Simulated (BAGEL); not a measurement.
# HF/3-21G (density fitting with qzvpp-jkfit) run of C3H4F2 (SMILES F/C=C/CF)

Aim: the vertical singlet–triplet gap of C3H4F2 at HF/3-21G (density fitting with qzvpp-jkfit), from 2 runs. 

The results are computed with BAGEL 1.2.2.

### Step 1. The structure to begin with

C3H4F2: 9 atoms, total charge 0, spin state singlet. SMILES: `F/C=C/CF`. The coordinates come from a PBE0-D4/def2-TZVP relaxation. This is one conformer, not always the lowest.

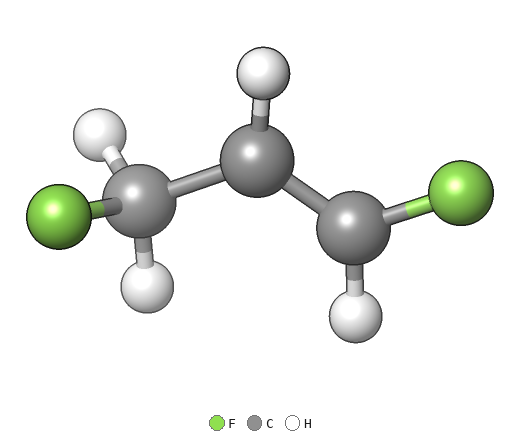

Viewed from a chosen angle; fluorine green, carbon grey, hydrogen white.

### Step 2. The energy at HF/3-21G (density fitting with qzvpp-jkfit)

input.json

```json
{ "bagel": [

{
  "title": "molecule",
  "basis": "3-21g",
  "df_basis": "qzvpp-jkfit",
  "angstrom": true,
  "geometry": [
    { "atom": "F", "xyz": [      -2.209900,      -0.026000,       1.314000 ] },
    { "atom": "C", "xyz": [      -1.254900,      -0.268300,       0.418300 ] },
    { "atom": "C", "xyz": [      -0.069300,       0.309000,       0.473200 ] },
    { "atom": "C", "xyz": [       0.980100,      -0.003600,      -0.525800 ] },
    { "atom": "F", "xyz": [       1.279200,       1.118700,      -1.286000 ] },
    { "atom": "H", "xyz": [      -1.566100,      -0.985700,      -0.334400 ] },
    { "atom": "H", "xyz": [       0.150200,       1.024100,       1.258600 ] },
    { "atom": "H", "xyz": [       0.654400,      -0.794800,      -1.207600 ] },
    { "atom": "H", "xyz": [       1.910300,      -0.315800,      -0.041200 ] }
  ]
},

{
  "title": "hf"
},

{
  "title": "print",
  "file": "orbitals.molden",
  "orbitals": true
}

]}
```

The run is started by

```sh
BAGEL_NUM_THREADS=1 BAGEL input.json > input.out
```

Standard output:

```text
* using 1 threads per process

  ===============================================================
  ===============================================================

  *** Geometry ***

  { "atom" : "F", "xyz" : [     -4.176106,     -0.049133,      2.483100 ] },
  { "atom" : "C", "xyz" : [     -2.371417,     -0.507014,      0.790472 ] },
  { "atom" : "C", "xyz" : [     -0.130958,      0.583925,      0.894218 ] },
  { "atom" : "C", "xyz" : [      1.852121,     -0.006803,     -0.993618 ] },
  { "atom" : "F", "xyz" : [      2.417338,      2.114037,     -2.430188 ] },
  { "atom" : "H", "xyz" : [     -2.959500,     -1.862703,     -0.631924 ] },
  { "atom" : "H", "xyz" : [      0.283837,      1.935269,      2.378409 ] },
  { "atom" : "H", "xyz" : [      1.236637,     -1.501954,     -2.282033 ] },
  { "atom" : "H", "xyz" : [      3.609944,     -0.596776,     -0.077857 ] },

  Number of auxiliary basis functions:      451

  Since a DF basis is specified, we compute 2- and 3-index integrals:
    o Being stored without compression. Storage requirement is 0.010 GB

  Number of basis functions:       53
  Number of electrons      :       40

    * METHOD: MOLECULE                             0.13

  *** RHF ***

  === Nuclear Repulsion ===
   165.3018496539

      * DIIS with orbital gradients will be used.

  === RHF iteration (3-21g) ===
      0       -312.91769309          0.02371462           0.03
      1       -313.02008881          0.01270303           0.02
      2       -313.04937510          0.00185114           0.03
      3       -313.05060381          0.00034996           0.02
      4       -313.05066151          0.00017435           0.02
      5       -313.05067410          0.00004041           0.02
      6       -313.05067518          0.00001651           0.02
      7       -313.05067531          0.00000404           0.02
      8       -313.05067532          0.00000147           0.03
      9       -313.05067532          0.00000061           0.03
     10       -313.05067532          0.00000017           0.03
     11       -313.05067532          0.00000005           0.03
     12       -313.05067532          0.00000002           0.03
     13       -313.05067532          0.00000001           0.03
    * SCF iteration converged.

    * Permanent dipole moment:
           (   -0.189924,     0.847259,    -0.049247) a.u.

    * METHOD: HF                                   0.42

    * METHOD: PRINT                                0.01

  ===============================================================
```

Run time: 0.68 s. Hardware: 1 thread of Arm Neoverse V2, shared host.

### Step 3. The triplet at the same level

hf.json

```json
{ "bagel": [

{
  "title": "molecule",
  "basis": "3-21g",
  "df_basis": "qzvpp-jkfit",
  "angstrom": true,
  "geometry": [
    { "atom": "F", "xyz": [   -2.209900,   -0.026000,    1.314000 ] },
    { "atom": "C", "xyz": [   -1.254900,   -0.268300,    0.418300 ] },
    { "atom": "C", "xyz": [   -0.069300,    0.309000,    0.473200 ] },
    { "atom": "C", "xyz": [    0.980100,   -0.003600,   -0.525800 ] },
    { "atom": "F", "xyz": [    1.279200,    1.118700,   -1.286000 ] },
    { "atom": "H", "xyz": [   -1.566100,   -0.985700,   -0.334400 ] },
    { "atom": "H", "xyz": [    0.150200,    1.024100,    1.258600 ] },
    { "atom": "H", "xyz": [    0.654400,   -0.794800,   -1.207600 ] },
    { "atom": "H", "xyz": [    1.910300,   -0.315800,   -0.041200 ] }
  ]
},
{ "title": "uhf", "nopen": 2 },
{ "title": "print", "file": "orbitals.molden", "orbitals": true }

]}
```

The run is started by

```sh
BAGEL_NUM_THREADS=1 BAGEL hf.json > hf.out
```

Standard output:

```text
* using 1 threads per process

  ===============================================================
  ===============================================================

  *** Geometry ***

  { "atom" : "F", "xyz" : [     -4.176106,     -0.049133,      2.483100 ] },
  { "atom" : "C", "xyz" : [     -2.371417,     -0.507014,      0.790472 ] },
  { "atom" : "C", "xyz" : [     -0.130958,      0.583925,      0.894218 ] },
  { "atom" : "C", "xyz" : [      1.852121,     -0.006803,     -0.993618 ] },
  { "atom" : "F", "xyz" : [      2.417338,      2.114037,     -2.430188 ] },
  { "atom" : "H", "xyz" : [     -2.959500,     -1.862703,     -0.631924 ] },
  { "atom" : "H", "xyz" : [      0.283837,      1.935269,      2.378409 ] },
  { "atom" : "H", "xyz" : [      1.236637,     -1.501954,     -2.282033 ] },
  { "atom" : "H", "xyz" : [      3.609944,     -0.596776,     -0.077857 ] },

  Number of auxiliary basis functions:      451

  Since a DF basis is specified, we compute 2- and 3-index integrals:
    o Being stored without compression. Storage requirement is 0.010 GB

  Number of basis functions:       53
  Number of electrons      :       40

    * METHOD: MOLECULE                             0.13

  *** Open-shell HF ***

  === Nuclear Repulsion ===
   165.3018496539

      * DIIS with orbital gradients will be used.

  === UHF iteration (3-21g) ===
      0       -312.74776396          0.04554933           0.05
      1       -312.87036637          0.02601116           0.05
      2       -312.89947608          0.01479794           0.05
      3       -312.91115078          0.00179079           0.05
      4       -312.91265072          0.00053972           0.05
      5       -312.91282868          0.00026400           0.05
      6       -312.91288235          0.00010123           0.06
      7       -312.91289097          0.00004071           0.05
      8       -312.91289250          0.00001657           0.05
      9       -312.91289277          0.00000412           0.05
     10       -312.91289279          0.00000191           0.05
     11       -312.91289280          0.00000076           0.05
     12       -312.91289280          0.00000038           0.05
     13       -312.91289280          0.00000015           0.05
     14       -312.91289280          0.00000007           0.05
     15       -312.91289280          0.00000004           0.05
     16       -312.91289280          0.00000001           0.05
     17       -312.91289280          0.00000001           0.05
    * SCF iteration converged.

    * S^2 (UHF) is 2.0205

    * Permanent dipole moment:
           (   -0.347050,     0.744049,    -0.088840) a.u.

    * METHOD: UHF                                  0.98

    * METHOD: PRINT                                0.01

  ===============================================================
```

It took 1.2 s on 1 thread of Arm Neoverse V2, shared host.

### Step 4. Results

At HF/3-21G (density fitting with qzvpp-jkfit):

```
                                        quantity          value
                           singlet: total energy  -313.05068 Eh
                          singlet: dipole moment         2.21 D
                            singlet: HOMO energy      -10.65 eV
                            singlet: LUMO energy        4.36 eV
                          singlet: HOMO–LUMO gap       15.02 eV
                           triplet: total energy  -312.91289 Eh
                          triplet: dipole moment         2.10 D
                                   triplet: ⟨S²⟩          2.021
vertical energy of the triplet above the singlet       3.749 eV
```

In words: At this shape the triplet lies 3.75 eV (362 kJ/mol) above the singlet.
